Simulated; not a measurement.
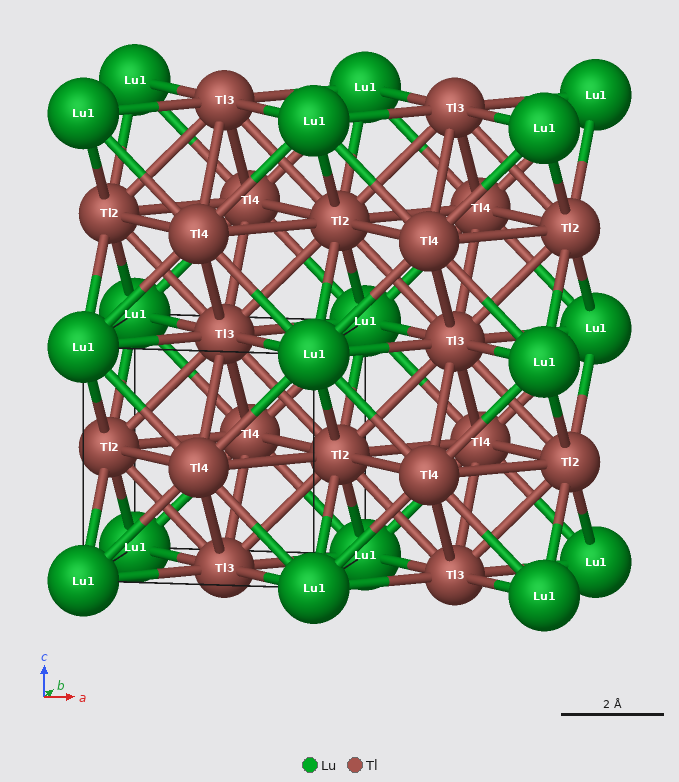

Fig. 1: The input geometry (ball-and-stick view of the cell of the calculation, repeated 2 × 1 × 2, seen slightly off an axis; atoms are numbered from 1 in the order of the input).

## Single-point calculation, with input and output: LuTl3

The run: single-point calculation of LuTl3 (Pm-3m, 4 atoms in the cell). Method and program: DFT, r2SCAN, paw_fr, spin-orbit coupling.

The structure was built on a prototype by a generator; it need not be a known phase. Figures and captions count atoms from 1; the log counts them from 0 in places.

### The input
```yaml
crystal:
  lattice:
    - [4.6529976432, 0.0, 0.0]
    - [0.0, 4.6529976432, 0.0]
    - [0.0, 0.0, 4.6529976432]
  atoms:
    - { symbol: Lu, position: [0.0, 0.0, 0.0] }
    - { symbol: Tl, position: [0.0, 0.5, 0.5] }
    - { symbol: Tl, position: [0.5, 0.5, 0.0] }
    - { symbol: Tl, position: [0.5, 0.0, 0.5] }
basis:
  ecutwfc: 500
  ecutrho_ratio: 4
  xc_grid: 2
kpoints:
  mp_grid: { grid: [8, 8, 8] }
hamiltonian:
  xc: r2scan
  pseudopotentials: { kind: paw_fr }
scf:
  occupations: { method: gaussian, width: 0.05 }
output:
  forces: true
  stress: true
magnetization:
  noncollinear: true
  spin_orbit: true
```

Machine: 4 threads of Intel Xeon (Sapphire Rapids), 64 GiB of memory available, shared host.

Command:
```bash
dft run input.yaml --threads 4 --pin off --max-ram 9216MiB --backend cpu --events-out ev --progress --plain --runs-dir out
```

### The program's output
```
Engine: dft, x86_64-unknown-linux-gnu
Pseudopotentials: kind: paw_fr
Pseudopotential: Lu, paw_fr, valence charge 25, recommended cutoff 500 eV (meta_gga), Lu.paw#standard-fr
Pseudopotential: Tl, paw_fr, valence charge 13, recommended cutoff 500 eV (meta_gga), Tl.paw#standard-fr
Functional definition: r2SCAN
  parameter k0 = 0.174
  parameter k1 = 0.065
  parameter a1 = 4.9479
  exchange = r2scan_x(k0 = k0, k1 = k1, a1 = a1)
  correlation = r2scan_c
non-collinear run that drives no moment, with spin-orbit: no starting moment large enough to seed its density (crystal.atoms[].spin), no starting occupations that ask for one, no magnetisation constraint and no magnetic field, so the semilocal B_xc is pinned to zero
Crystal: 4 atoms, lattice volume = 100.739 Å³
Basis set: ecut = 500 eV, 2517 PW (Γ), exchange–correlation on 72×72×72 points (8 copies of the dense FFT grid, shifted against one another)
Bands: 78, of which v1, the nominal top of the filled ones, is band 64 counted from 1 (63 counted from 0)
Symmetry: 48 space group operations + 48 with time reversal
Magnetic group: BNS 221.93 (UNI 1595), of the structure as read, at distance tolerance 4.7e-5 Å
k-points: 35 of 512
Projection manifold: j_resolved (fully-relativistic pseudo-atomic orbitals)
Non-local potential: Lu, projectors of the file, l = 0: 3, l = 1: 4, l = 2: 4, l = 3: 6
Non-local potential: Tl, projectors of the file, l = 0: 2, l = 1: 4, l = 2: 4, l = 3: 2
PAW form: soft (Blöchl's): semilocal exchange-correlation on the pseudo side does not see the compensation charge
PAW frozen core: Lu, regenerated for the run's functional (the file was generated under x = pbe(κ = 0.804, μ = 0.2195149727645171), c = pbe(β = 0.06672455060314922))
PAW frozen core: Tl, regenerated for the run's functional (the file was generated under x = pbe(κ = 0.804, μ = 0.2195149727645171), c = pbe(β = 0.06672455060314922))
PAW one-centre angular grid: Lu, 974 points (default); XC on 224 Gauss nodes
PAW one-centre angular grid: Tl, 590 points (default); XC on 273 of its mesh's 2893 points in the sphere
Initial density: superposition of atomic densities (chi_scale 0.1, normalization cell, long waves kept (reshape's long-wave potential 0.00 eV rms))
Initial wavefunctions: pseudopotential atomic-orbital guess
Functional: x = r2scan, c = r2scan; τ floored in thin density (d = 2e-4 eV/Å³)
iter 1 solved again at ethr=2.66e-3 eV; its pass at ethr=3.10e-3 eV (dr2=1.70e0 eV) is discarded
SCF iter   1: F=—  HF=-48997.092343 eV  |F-HF|=—  |Δ(HF+E_count)|=         —  Δρ=3.18e-2  dr2=1.71e0  dr2_τ=1.17e-2  dr2_m=0.00e0 (ungated)  ethr=2.66e-3  |M|=0.00e0 ∫|m|=0.00e0 μB  |m|>n=0.0e0 m-floor=0.0e0 τ_xc=0.0e0  β_m=0.30  ⟨swp⟩=1.2  Hψ=7574  notcnv=0
preconditioner: auto → Resta (q_TF=auto, 2.530 Å⁻¹)  ε∞=6.1  [insulator: Δε(μ)=0.063 eV  Ē_g=12.681 eV  σ=0.050 eV  W_gap=0.55  n_scr=26 (ndim 8)  ℏωp=28.7 eV  f_vac=0.000  D(μ)=2.27/eV (n_scr^D=18)  ε∞_Penn≈6.1]
spin=Noncollinear: Resta preconditioning applied to the charge; magnetization (m_x, m_y, m_z) channels mix plain (no charge-response kernel on spin).
SCF iter   2: F=—  HF=-48996.818220 eV  |F-HF|=—  |Δ(HF+E_count)|=   2.74e-1  Δρ=1.94e-2  dr2=5.53e-1  dr2_τ=3.74e-3  dr2_m=0.00e0 (ungated)  ethr=2.66e-3  |M|=0.00e0 ∫|m|=0.00e0 μB  |m|>n=0.0e0 m-floor=0.0e0 τ_xc=0.0e0  β_m=0.41  ⟨swp⟩=3.0  Hψ=2142  notcnv=0
preconditioner: auto → Kerker (q_TF=auto, 2.530 Å⁻¹)  [metal: Δε(μ)=0.045 eV  Ē_g=12.633 eV  σ=0.050 eV  W_gap=0.42  n_scr=26 (ndim 8)  ℏωp=28.7 eV  f_vac=0.000  D(μ)=2.22/eV (n_scr^D=18)]
spin=Noncollinear: Kerker preconditioning applied to the charge; magnetization (m_x, m_y, m_z) channels mix plain (no charge-response kernel on spin).
SCF iter   3: F=—  HF=-48996.792004 eV  |F-HF|=—  |Δ(HF+E_count)|=   2.62e-2  Δρ=1.08e-2  dr2=1.38e-1  dr2_τ=8.66e-4  dr2_m=0.00e0 (ungated)  ethr=8.64e-4  |M|=0.00e0 ∫|m|=0.00e0 μB  |m|>n=0.0e0 m-floor=0.0e0 τ_xc=0.0e0  β_m=0.43  ⟨swp⟩=3.0  Hψ=2638  notcnv=0  defer=272
SCF iter   4: F=—  HF=-48996.813624 eV  |F-HF|=—  |Δ(HF+E_count)|=   2.16e-2  Δρ=4.99e-3  dr2=2.59e-2  dr2_τ=1.95e-4  dr2_m=0.00e0 (ungated)  ethr=2.15e-4  |M|=0.00e0 ∫|m|=0.00e0 μB  |m|>n=0.0e0 m-floor=0.0e0 τ_xc=0.0e0  β_m=0.71  ⟨swp⟩=2.9  Hψ=2536  notcnv=0  defer=274
SCF iter   5: F=—  HF=-48996.825769 eV  |F-HF|=—  |Δ(HF+E_count)|=   1.21e-2  Δρ=1.24e-3  dr2=3.23e-3  dr2_τ=2.52e-5  dr2_m=0.00e0 (ungated)  ethr=4.04e-5  |M|=0.00e0 ∫|m|=0.00e0 μB  |m|>n=0.0e0 m-floor=0.0e0 τ_xc=0.0e0  β_m=0.81  ⟨swp⟩=2.0  Hψ=2803  notcnv=0  defer=274
SCF iter   6: F=—  HF=-48996.825786 eV  |F-HF|=—  |Δ(HF+E_count)|=   1.74e-5  Δρ=4.25e-4  dr2=3.23e-4  dr2_τ=5.15e-6  dr2_m=0.00e0 (ungated)  ethr=5.04e-6  |M|=0.00e0 ∫|m|=0.00e0 μB  |m|>n=0.0e0 m-floor=0.0e0 τ_xc=0.0e0  β_m=0.90  ⟨swp⟩=2.0  Hψ=2354  notcnv=0  defer=274
SCF iter   7: F=—  HF=-48996.825897 eV  |F-HF|=—  |Δ(HF+E_count)|=   1.11e-4  Δρ=1.92e-4  dr2=6.41e-5  dr2_τ=2.88e-7  dr2_m=0.00e0 (ungated)  ethr=5.05e-7  |M|=0.00e0 ∫|m|=0.00e0 μB  |m|>n=0.0e0 m-floor=0.0e0 τ_xc=0.0e0  β_m=0.95  ⟨swp⟩=2.0  Hψ=2352  notcnv=0  defer=274
SCF iter   8: F=—  HF=-48996.825956 eV  |F-HF|=—  |Δ(HF+E_count)|=   5.88e-5  Δρ=5.71e-5  dr2=5.22e-6  dr2_τ=5.47e-8  dr2_m=0.00e0 (ungated)  ethr=1.00e-7  |M|=0.00e0 ∫|m|=0.00e0 μB  |m|>n=0.0e0 m-floor=0.0e0 τ_xc=0.0e0  β_m=0.98  ⟨swp⟩=2.0  Hψ=2198  notcnv=0  defer=274
SCF iter   9: F=—  HF=-48996.825957 eV  |F-HF|=—  |Δ(HF+E_count)|=   9.61e-7  Δρ=1.66e-5  dr2=4.92e-7  dr2_τ=9.08e-9  dr2_m=0.00e0 (ungated)  ethr=8.16e-9  |M|=0.00e0 ∫|m|=0.00e0 μB  |m|>n=0.0e0 m-floor=0.0e0 τ_xc=0.0e0  β_m=0.99  ⟨swp⟩=2.0  Hψ=2355  notcnv=0  defer=274
SCF iter  10: F=-48996.825957 eV  HF=-48996.825957 eV  |F-HF|=6.10e-9  |Δ(HF+E_count)|=   3.23e-7  Δρ=4.45e-6  dr2=3.95e-8  dr2_τ=3.18e-10  dr2_m=0.00e0 (ungated)  ethr=1.56e-10  |M|=0.00e0 ∫|m|=0.00e0 μB  |m|>n=0.0e0 m-floor=0.0e0 τ_xc=0.0e0  ⟨swp⟩=5.0  Hψ=5056  notcnv=0
SCF 1 converged in 10 iterations: F = -48996.825957 eV  dr2 = 3.95e-8
  greatest PAW one-centre occupation: 0.996 electrons in one spin orbital (limit 2), on the Lu atom at site 0 (counted from 0), in its partial waves of l = 0
```

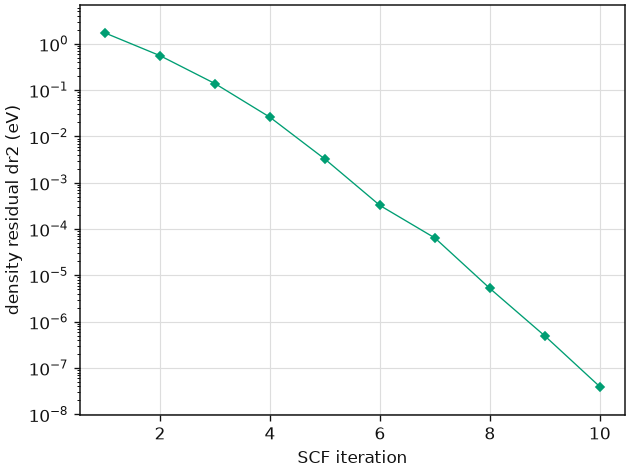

Fig. 2: Convergence of the self-consistent field: density residual dr2 against the SCF iteration. The residual falls at every step.

```
SCF converged after 10 iterations
Magnetization: |M| = 0.0000 μB,  M = (+0.0000, +0.0000, +0.0000) μB
Absolute magnetization: 0.0000 μB (∫|m|)
  site 0: m = (+0.0000, +0.0000, +0.0000) μB, |m| = 0.0000 μB  (R = 1.36 Å)
  site 1: m = (+0.0000, +0.0000, +0.0000) μB, |m| = 0.0000 μB  (R = 1.36 Å)
  site 2: m = (+0.0000, +0.0000, +0.0000) μB, |m| = 0.0000 μB  (R = 1.36 Å)
  site 3: m = (+0.0000, +0.0000, +0.0000) μB, |m| = 0.0000 μB  (R = 1.36 Å)
Free energy (F): -48996.825957 eV
Harris-Foulkes:  -48996.825957 eV  (|F-HF|=6.10e-9)
Internal energy: -48996.823063 eV  (E = F + TS)
E sigma→0 (E₀):  -48996.824510 eV
Entropy (-TS):   -0.002894 eV (-0.723 meV/atom)
Fermi energy:    13.322419 eV
--- Per-component energies (eV) ---
  E_band       = 67.742262
  E_kinetic    = 1429.249469
  E_local      = -9502.682701  (includes V_loc(G=0)·N_el)
  E_nonlocal   = 1517.240001
  E_hartree    = 3908.812606
  E_xc         = -869.060679
  E_vxc        = -763.464694  (∫ρ·V_xc dr)
  E_paw        = -37842.617016  (= ΣΔE_a)
  E_vpaw       = -482.684999  (= ΣTr[D̂ρ^β])
  E_aug_tail   = 0.000066  (compensation charges beyond the density's cutoff)
  E_vtau       = 52.461003  (kinetic-family band-sum trace: ∫τ·v_τ [+ j·A + Jᵃ·Aᵃ] dr)
  E_ewald      = -7641.463034
  E_core_change = 3.698224  (= ΣΔE_core)
  E_smearing   = -0.002894  (= −TS)
  E_closure    = -0.000000  (closes the sum)
  Σ components = -48996.825957   (vs F -48996.825957, Δ=0.00e0)
--- Forces (eV/Å), atoms counted from 1 ---
  atom   1  Lu     0.00000000     0.00000000     0.00000000
  atom   2  Tl     0.00000000    -0.00000000    -0.00000000
  atom   3  Tl     0.00000000    -0.00000000    -0.00000000
  atom   4  Tl     0.00000000    -0.00000000     0.00000000
  max |Σ_I F_I| component: 1.14e-28 eV/Å
--- Stress (GPa, compression-positive) ---
        0.650863       0.000000       0.000000
        0.000000       0.650863       0.000000
        0.000000       0.000000       0.650863
  P = ⅓ Tr σ = 0.6509 GPa (6.509 kbar)
```

### Summary

```csv
quantity,value
outcome,converged
space group (tolerance 0.01 Å),Pm-3m (221)
electrons treated,64
free energy,−48996.8260 eV
Fermi energy,13.322 eV
net moment of the cell,0.00 μB
integrated absolute moment,0.00 μB
pressure,0.65 GPa
largest force (length of the vector),under 0.001 eV/Å
wall time,26 s (CPU time 95 s)
peak memory,1.4 GiB
```

Settings chosen away from the usual ones: hamiltonian.pseudopotentials = {"kind": "paw_fr"}, magnetization = {"noncollinear": true, "spin_orbit": true}, basis.xc_grid = 2.
